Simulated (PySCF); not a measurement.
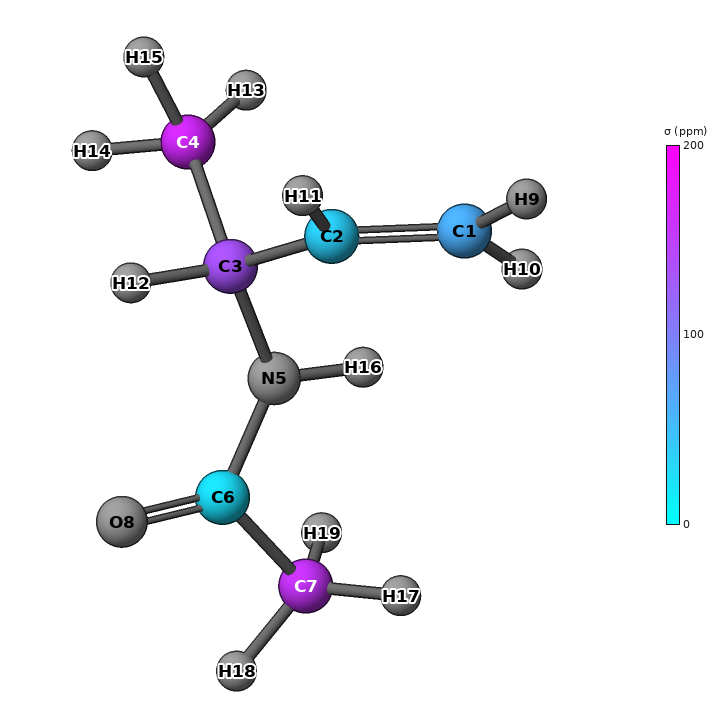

Atoms are coloured by their isotropic NMR shieldings (C only, the others grey). Geometry: a frame of a GFN2-xTB molecular-dynamics simulation, not a minimum. Method: GIAO PBE0/pcSseg-1 NMR shielding, non-relativistic, gas phase (PySCF 2.14.0).

> Which C atom is the most shielded (lowest chemical shift)?

C4 (166.5 ppm).

> Which C atom is the least shielded (highest chemical shift)?

C6 (22.2 ppm).

> How wide is the range of C shifts?

144.3 ppm.

List the isotropic NMR shieldings of the C atoms.

| atom | σ (ppm) |
| --- | --- |
| C1 | 60.8 |
| C2 | 35.1 |
| C3 | 134.2 |
| C4 | 166.5 |
| C6 | 22.2 |
| C7 | 158.0 |

The PBE0/pcSseg-1 NMR shielding run behind this (19 atoms in its input) needed 27 s of wall time on one thread (processor not recorded).
